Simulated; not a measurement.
# CaO (001) on Ta(100): work function and capacitance, part 3 of 7

Wanted: Δφ, ε and EOT of CaO (001) on Ta(100).

Plane-wave DFT, PBEsol, built-in PAW.

So far, work function, upper face (eV): step 2 (the bare metal) 3.75; step 3 (7 atoms, units 1) 2.71.

### Step 6. Field on, atoms free, 7 atoms, units 1, field 0.1 V/Å

Now the atoms may follow the field. A weak field makes forces of meV/Å to tens of meV/Å, so the force tolerance is set well below the usual one.

Input file input.yaml:

```yaml
crystal:
  lattice:
    - [3.40118362, 0.0, 0.0]
    - [0.0, 3.40118362, 0.0]
    - [0.0, 0.0, 26.9556327406]
  atoms:
    - { symbol: Ta, position: [0.0, 0.0, 0.3338819788] }
    - { symbol: Ta, position: [0.5, 0.5, 0.3939587799] }
    - { symbol: Ta, position: [0.0, 0.0, 0.451130626] }
    - { symbol: Ta, position: [0.5, 0.5, 0.5130906167] }
    - { symbol: Ta, position: [0.0, 0.0, 0.5636610976] }
    - { symbol: Ca, position: [0.5, 0.5, 0.647475584] }
    - { symbol: O, position: [0.0, 0.0, 0.6403631399] }
kpoints:
  mp_grid: { grid: [10, 10, 1] }
hamiltonian:
  xc: pbesol
scf:
  occupations: { method: fermi_dirac, width: 0.1 }
  convergence: { dr2_threshold: 1.0e-10 }
efield:
  axis: 3
  dipole_correction: true
  ramp_position: 0.97
  ramp_width: 0.06
  amplitude: 0.1
relax:
  f_tol: 0.001
  max_steps: 60
  constraints: [{ sites: [0, 1] }]
output:
  write_potential: true
  write_density: true
  volumetric_format: npy
```

Command:

```console
$ dft run input.yaml --threads 4 --pin off --max-ram 8192MiB --backend cpu --events-out ev --progress --plain --runs-dir out
```

Numbers of over 12 decimals in the logs are rounded to 6 here.

Log:

```text
[...]
Crystal: 7 atoms, lattice volume = 311.824 Å³
Basis set: ecut = 420 eV, 6103 PW (Γ), exchange–correlation on 48×48×384 points (8 copies of the dense FFT grid, shifted against one another)
Bands: 49, of which v1, the nominal top of the filled ones, is band 41 counted from 1 (40 counted from 0)
Symmetry: 8 space group operations
[...]
k-points: 21 of 100
[...]
SCF iter   1: F=—  HF=-51393.432366 eV  |F-HF|=—  |Δ(HF+E_count)|=         —  Δρ=5.43e-2  dr2=7.01e1  ethr=3.10e-3  p=0.075 e·Å  D=4.38e-2 V/Å  ΔV_dip=-1.18 eV  dr2_dipole=8.10e0  V_vac-E_F(+/−)=8.25/6.96 eV  ⟨swp⟩=13.0  Hψ=5624  notcnv=0
[...]
SCF iter  24: F=-51386.975956 eV  HF=-51386.975956 eV  |F-HF|=6.55e-11  |Δ(HF+E_count)|=  5.89e-10  Δρ=5.47e-8  dr2=2.81e-11  ethr=1.00e-12  p=0.169 e·Å  D=9.84e-2 V/Å  ΔV_dip=-2.65 eV  dr2_dipole=2.21e-14  V_vac-E_F(+/−)=3.16/3.34 eV  ⟨swp⟩=7.7  Hψ=6194  notcnv=0
SCF 1 converged in 24 iterations: F = -51386.975956 eV  dr2 = 2.81e-11
[...]
relax step   1: F+E_penalty+E_count = -51386.97595558 eV  Δ(F+E_penalty+E_count) = +0.000e0 eV  max|allowed force component| = 2.311e-2 eV/Å  Δτ_max = 0.0000 Å  (24 SCF iters, accepted)
[...]
SCF iter  11: F=-51386.975940 eV  HF=-51386.975940 eV  |F-HF|=1.46e-11  |Δ(HF+E_count)|=  1.46e-10  Δρ=6.76e-8  dr2=2.69e-11  ethr=1.00e-12  p=0.172 e·Å  D=9.96e-2 V/Å  ΔV_dip=-2.69 eV  dr2_dipole=1.38e-13  V_vac-E_F(+/−)=3.12/3.34 eV  ⟨swp⟩=6.8  Hψ=5720  notcnv=0
SCF 2 converged in 11 iterations: F = -51386.975940 eV  dr2 = 2.69e-11
relax step   2: F+E_penalty+E_count = -51386.97594029 eV  Δ(F+E_penalty+E_count) = +1.529e-5 eV  max|allowed force component| = 3.246e-2 eV/Å  Δτ_max = 0.0107 Å  (11 SCF iters, rejected (line search))
SCF iter   1: F=—  HF=-51386.975870 eV  |F-HF|=—  |Δ(HF+E_count)|=         —  Δρ=2.67e-4  dr2=1.89e-3  ethr=2.54e-5  p=0.172 e·Å  D=9.96e-2 V/Å  ΔV_dip=-2.69 eV  dr2_dipole=3.78e-5  V_vac-E_F(+/−)=3.12/3.34 eV  ⟨swp⟩=3.5  Hψ=2013  notcnv=0
[...]
SCF iter  11: F=-51386.975975 eV  HF=-51386.975975 eV  |F-HF|=5.82e-11  |Δ(HF+E_count)|=  7.28e-12  Δρ=4.96e-8  dr2=1.13e-11  ethr=1.00e-12  p=0.172 e·Å  D=9.95e-2 V/Å  ΔV_dip=-2.68 eV  dr2_dipole=1.18e-14  V_vac-E_F(+/−)=3.13/3.34 eV  ⟨swp⟩=8.1  Hψ=5251  notcnv=0
SCF 3 converged in 11 iterations: F = -51386.975975 eV  dr2 = 1.13e-11
relax step   3: F+E_penalty+E_count = -51386.97597460 eV  Δ(F+E_penalty+E_count) = -1.903e-5 eV  max|allowed force component| = 2.816e-2 eV/Å  Δτ_max = 0.0048 Å  (11 SCF iters, accepted)
[...]
relax step   4: F+E_penalty+E_count = -51386.97602186 eV  Δ(F+E_penalty+E_count) = -4.726e-5 eV  max|allowed force component| = 4.631e-3 eV/Å  Δτ_max = 0.0027 Å  (10 SCF iters, accepted)
SCF iter   1: F=—  HF=-51386.975730 eV  |F-HF|=—  |Δ(HF+E_count)|=         —  Δρ=2.73e-5  dr2=2.72e-5  ethr=4.82e-8  p=0.171 e·Å  D=9.92e-2 V/Å  ΔV_dip=-2.67 eV  dr2_dipole=2.70e-6  V_vac-E_F(+/−)=3.14/3.34 eV  ⟨swp⟩=2.5  Hψ=1745  notcnv=0
[...]
SCF iter   6: F=-51386.976023 eV  HF=-51386.976023 eV  |F-HF|=1.24e-10  |Δ(HF+E_count)|=  1.82e-10  Δρ=1.08e-7  dr2=6.78e-11  ethr=1.00e-12  p=0.171 e·Å  D=9.92e-2 V/Å  ΔV_dip=-2.67 eV  dr2_dipole=5.98e-13  V_vac-E_F(+/−)=3.14/3.34 eV  ⟨swp⟩=7.3  Hψ=6500  notcnv=0
SCF 5 converged in 6 iterations: F = -51386.976023 eV  dr2 = 6.78e-11
relax step   5: F+E_penalty+E_count = -51386.97602290 eV  Δ(F+E_penalty+E_count) = -1.034e-6 eV  max|allowed force component| = 7.629e-5 eV/Å  Δτ_max = 0.0004 Å  (6 SCF iters, accepted)
[...]
the search or the solves at the SCF's close seem to have found levels that the self-consistency loop had missed (the run counts 1). By its estimate they hold under 1e-12 electrons; where the run keeps them, the occupations were computed again with them
[...]
SCF converged after 6 iterations
Free energy (F): -51386.976023 eV
[...]
Internal energy: -51386.777322 eV  (E = F + TS)
E sigma→0 (E₀):  -51386.876673 eV
Entropy (-TS):   -0.198701 eV (-28.386 meV/atom)
Fermi energy:    4.523543 eV
Dipole field:    D = 0.099171 V/Å  (p = 0.170897 e·Å, saw-weighted, corrected)
Work function:   not extracted (applied field tilts the vacuum); planar V_es + V_field profile in the machine report
[...]
--- Forces (eV/Å), atoms counted from 1 ---
  atom   1  Ta    -0.00000000     0.00000000     2.02940699
  atom   2  Ta    -0.00000000     0.00000000    -2.02926118
  atom   3  Ta    -0.00000000     0.00000000    -0.00004307
  atom   4  Ta    -0.00000000     0.00000000    -0.00006400
  atom   5  Ta     0.00000000     0.00000000    -0.00007629
  atom   6  Ca     0.00000000     0.00000000     0.00002868
  atom   7  O      0.00000000     0.00000000     0.00000218
  max |Σ_I F_I| component: 6.70e-6 eV/Å
--- Band table (eV; the first three rows and the last of 21) ---
  k-point 0: bands = [... 37 lower, 4.5194, 4.6748, 5.0774, 5.0774, 5.2129, 5.2129, 5.3356, 5.4238, ... 4 higher]
  k-point 1: bands = [... 37 lower, 4.4014, 4.4338, 4.5077, 4.9160, 5.0439, 5.2147, 5.5447, 5.6405, ... 4 higher]
  k-point 2: bands = [... 37 lower, 4.0312, 4.1841, 4.5679, 4.5794, 4.8607, 5.2084, 5.4898, 5.7330, ... 4 higher]
  k-point 20: bands = [... 37 lower, 3.7630, 3.7630, 4.3043, 4.3043, 5.4583, 5.4583, 6.4929, 6.4929, ... 4 higher]
--- Relaxed structure (5 steps of the walk, 4 accepted, 0 SCFs on fresh bases) ---
  F+E_penalty+E_count = -51386.97602290 eV   max|allowed force component| = 7.629e-5 eV/Å
  atoms:
    - { symbol: Ta, position: [0.0, 0.0, 0.3338819788] }
    - { symbol: Ta, position: [0.500000, 0.500000, 0.3939587799] }
    - { symbol: Ta, position: [0, 0.0, 0.451132] }
    - { symbol: Ta, position: [0.500000, 0.500000, 0.513102] }
    - { symbol: Ta, position: [0, 0.0, 0.563635] }
    - { symbol: Ca, position: [0.500000, 0.500000, 0.647285] }
    - { symbol: O, position: [0, 0.0, 0.640420] }
```

The job ended after 54 s (4 threads of Arm Neoverse V1, shared host; peak memory 0.7 GiB; 3.5 min of CPU time).

Relaxation path:

| step | energy less that of the first step (eV) | largest force component (eV/Å) |
| --- | --- | --- |
| 1 | 0.0000 | 0.0231 |
| 2 | 0.0000 | 0.0325 |
| 3 | 0.0000 | 0.0282 |
| 4 | -0.0001 | 0.0046 |
| 5 | -0.0001 | 0.0001 |

Relaxation step 2 was tried and not accepted.

Forces are held to the 8 operations that the run works with; a distortion that breaks them can't arise in this run.

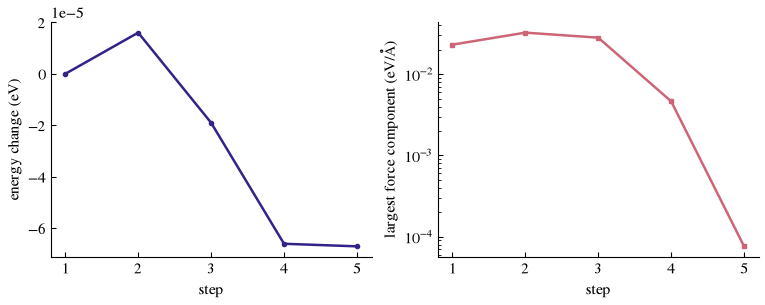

Energy and largest force along the relaxation.

The relaxed structure:

```xyz
7
Lattice="3.4012 0.0000 0.0000 0.0000 3.4012 0.0000 0.0000 0.0000 26.9556" Properties=species:S:1:pos:R:3
Ta    0.0000    0.0000    9.0000
Ta    1.7006    1.7006   10.6194
Ta    0.0000    0.0000   12.1605
Ta    1.7006    1.7006   13.8310
Ta    0.0000    0.0000   15.1931
Ca    1.7006    1.7006   17.4480
O     0.0000    0.0000   17.2629
```

Numbers from this step:

* energy at zero smearing: -51386.8767 eV
* dipole along the normal: 0.1709 e·Å

The relaxation took 5 steps and lowered the energy by 6.7e-5 eV; the largest force on the free atoms ends at 7.6e-5 eV/Å.

The dipole is 0.171 e·Å.

### Step 7. Field on, atoms free, 7 atoms, units 1, field -0.1 V/Å

The opposite sign, again from the field-free geometry; the difference of the two cancels what relaxes without a field.

Edit input.yaml of step 6 so:

```diff
@@ -25,3 +25,3 @@
   ramp_width: 0.06
-  amplitude: 0.1
+  amplitude: -0.1
 relax:
```

Log:

```text
[...]
Crystal: 7 atoms, lattice volume = 311.824 Å³
Basis set: ecut = 420 eV, 6103 PW (Γ), exchange–correlation on 48×48×384 points (8 copies of the dense FFT grid, shifted against one another)
Bands: 49, of which v1, the nominal top of the filled ones, is band 41 counted from 1 (40 counted from 0)
Symmetry: 8 space group operations
[...]
k-points: 21 of 100
[...]
SCF iter   1: F=—  HF=-51393.445870 eV  |F-HF|=—  |Δ(HF+E_count)|=         —  Δρ=5.43e-2  dr2=7.01e1  ethr=3.10e-3  p=-0.075 e·Å  D=-4.37e-2 V/Å  ΔV_dip=1.18 eV  dr2_dipole=7.79e0  V_vac-E_F(+/−)=6.94/8.24 eV  ⟨swp⟩=13.0  Hψ=5637  notcnv=0
[...]
SCF iter  22: F=-51386.960356 eV  HF=-51386.960356 eV  |F-HF|=2.18e-11  |Δ(HF+E_count)|=  3.71e-10  Δρ=4.90e-8  dr2=2.04e-11  ethr=1.00e-12  p=-0.014 e·Å  D=-7.98e-3 V/Å  ΔV_dip=0.22 eV  dr2_dipole=5.59e-12  V_vac-E_F(+/−)=2.20/4.47 eV  ⟨swp⟩=10.2  Hψ=5992  notcnv=0
SCF 1 converged in 22 iterations: F = -51386.960356 eV  dr2 = 2.04e-11
[...]
relax step   1: F+E_penalty+E_count = -51386.96035551 eV  Δ(F+E_penalty+E_count) = +0.000e0 eV  max|allowed force component| = 2.090e-2 eV/Å  Δτ_max = 0.0000 Å  (22 SCF iters, accepted)
[...]
SCF iter  11: F=-51386.960338 eV  HF=-51386.960338 eV  |F-HF|=6.55e-11  |Δ(HF+E_count)|=  8.73e-11  Δρ=3.86e-8  dr2=1.46e-11  ethr=1.00e-12  p=-0.015 e·Å  D=-8.96e-3 V/Å  ΔV_dip=0.24 eV  dr2_dipole=2.91e-12  V_vac-E_F(+/−)=2.23/4.47 eV  ⟨swp⟩=6.7  Hψ=5352  notcnv=0
SCF 2 converged in 11 iterations: F = -51386.960338 eV  dr2 = 1.46e-11
relax step   2: F+E_penalty+E_count = -51386.96033766 eV  Δ(F+E_penalty+E_count) = +1.785e-5 eV  max|allowed force component| = 2.860e-2 eV/Å  Δτ_max = 0.0102 Å  (11 SCF iters, rejected (line search))
SCF iter   1: F=—  HF=-51386.960237 eV  |F-HF|=—  |Δ(HF+E_count)|=         —  Δρ=2.45e-4  dr2=1.59e-3  ethr=2.15e-5  p=-0.015 e·Å  D=-8.96e-3 V/Å  ΔV_dip=0.24 eV  dr2_dipole=4.07e-5  V_vac-E_F(+/−)=2.23/4.47 eV  ⟨swp⟩=4.2  Hψ=2134  notcnv=0
[...]
SCF iter  10: F=-51386.960366 eV  HF=-51386.960366 eV  |F-HF|=1.60e-10  |Δ(HF+E_count)|=  5.09e-11  Δρ=4.62e-8  dr2=6.47e-11  ethr=1.00e-12  p=-0.015 e·Å  D=-8.84e-3 V/Å  ΔV_dip=0.24 eV  dr2_dipole=1.84e-12  V_vac-E_F(+/−)=2.23/4.47 eV  ⟨swp⟩=8.9  Hψ=5669  notcnv=0
SCF 3 converged in 10 iterations: F = -51386.960366 eV  dr2 = 6.47e-11
relax step   3: F+E_penalty+E_count = -51386.96036614 eV  Δ(F+E_penalty+E_count) = -1.063e-5 eV  max|allowed force component| = 2.780e-2 eV/Å  Δτ_max = 0.0044 Å  (10 SCF iters, accepted)
[...]
relax step   4: F+E_penalty+E_count = -51386.96040920 eV  Δ(F+E_penalty+E_count) = -4.305e-5 eV  max|allowed force component| = 2.743e-3 eV/Å  Δτ_max = 0.0025 Å  (9 SCF iters, accepted)
SCF iter   1: F=—  HF=-51386.960118 eV  |F-HF|=—  |Δ(HF+E_count)|=         —  Δρ=1.49e-5  dr2=5.43e-6  ethr=3.68e-8  p=-0.015 e·Å  D=-8.58e-3 V/Å  ΔV_dip=0.23 eV  dr2_dipole=1.03e-7  V_vac-E_F(+/−)=2.22/4.47 eV  ⟨swp⟩=2.7  Hψ=1775  notcnv=0
[...]
SCF iter   6: F=-51386.960410 eV  HF=-51386.960410 eV  |F-HF|=1.31e-10  |Δ(HF+E_count)|=  1.75e-10  Δρ=7.02e-8  dr2=8.90e-11  ethr=1.00e-12  p=-0.015 e·Å  D=-8.58e-3 V/Å  ΔV_dip=0.23 eV  dr2_dipole=2.04e-11  V_vac-E_F(+/−)=2.22/4.47 eV  ⟨swp⟩=7.5  Hψ=6800  notcnv=0
SCF 5 converged in 6 iterations: F = -51386.960410 eV  dr2 = 8.90e-11
relax step   5: F+E_penalty+E_count = -51386.96040963 eV  Δ(F+E_penalty+E_count) = -4.375e-7 eV  max|allowed force component| = 1.454e-4 eV/Å  Δτ_max = 0.0003 Å  (6 SCF iters, accepted)
[...]
SCF converged after 6 iterations
Free energy (F): -51386.960410 eV
[...]
Internal energy: -51386.761336 eV  (E = F + TS)
E sigma→0 (E₀):  -51386.860873 eV
Entropy (-TS):   -0.199074 eV (-28.439 meV/atom)
Fermi energy:    4.473723 eV
Dipole field:    D = -0.008584 V/Å  (p = -0.014792 e·Å, saw-weighted, corrected)
Work function:   not extracted (applied field tilts the vacuum); planar V_es + V_field profile in the machine report
[...]
--- Forces (eV/Å), atoms counted from 1 ---
  atom   1  Ta     0.00000000     0.00000000     2.03807188
  atom   2  Ta     0.00000000     0.00000000    -2.03817114
  atom   3  Ta    -0.00000000     0.00000000    -0.00012377
  atom   4  Ta     0.00000000     0.00000000     0.00007722
  atom   5  Ta     0.00000000     0.00000000     0.00014544
  atom   6  Ca     0.00000000     0.00000000    -0.00003099
  atom   7  O      0.00000000     0.00000000     0.00002393
  max |Σ_I F_I| component: 7.42e-6 eV/Å
--- Band table (eV; the first three rows and the last of 21) ---
  k-point 0: bands = [... 37 lower, 4.5162, 4.6280, 5.0260, 5.0260, 5.1654, 5.1654, 5.2906, 5.3759, ... 4 higher]
  k-point 1: bands = [... 37 lower, 4.3563, 4.3998, 4.4578, 4.8738, 4.9943, 5.1707, 5.4936, 5.5941, ... 4 higher]
  k-point 2: bands = [... 37 lower, 3.9817, 4.1444, 4.5142, 4.5196, 4.7809, 5.1576, 5.4590, 5.6880, ... 4 higher]
  k-point 20: bands = [... 37 lower, 3.7103, 3.7103, 4.2632, 4.2632, 5.4307, 5.4307, 6.4452, 6.4452, ... 4 higher]
--- Relaxed structure (5 steps of the walk, 4 accepted, 0 SCFs on fresh bases) ---
  F+E_penalty+E_count = -51386.96040963 eV   max|allowed force component| = 1.454e-4 eV/Å
  atoms:
    - { symbol: Ta, position: [0.0, 0.0, 0.3338819788] }
    - { symbol: Ta, position: [0.500000, 0.500000, 0.3939587799] }
    - { symbol: Ta, position: [0, 0.0, 0.451131] }
    - { symbol: Ta, position: [0.500000, 0.500000, 0.513083] }
    - { symbol: Ta, position: [0, 0.0, 0.563687] }
    - { symbol: Ca, position: [0.500000, 0.500000, 0.647647] }
    - { symbol: O, position: [0, 0.0, 0.640318] }
```

The job ended after 54 s (4 threads; peak memory 0.71 GiB; 3.5 min of CPU time).

Hardly anything moved in the relaxation; the energy changed by under 0.2 meV an atom.

Numbers from this step:

* energy at zero smearing: -51386.8609 eV
* dipole along the normal: -0.01479 e·Å

The relaxation took 5 steps and lowered the energy by 5.4e-5 eV; the largest force on the free atoms ends at 1.5e-4 eV/Å.

The dipole is -0.0148 e·Å.

(Continued in part 4 of 7.)

[Logs are printed without paths, hosts, clocks, repeated set-up lines and the standing remarks that a program may print on its own settings, such as how far it seeks lower states.]

[Hosts, paths, dates, database ids (printed as entryN), source tags and the programs' standing remarks are cut or masked in the printed files.]

[Maps of the electrostatic potential energy from the program leave out the sawtooth potential of an applied field or a dipole correction, so their vacuum need not be flat; planar profiles and work functions include it.]
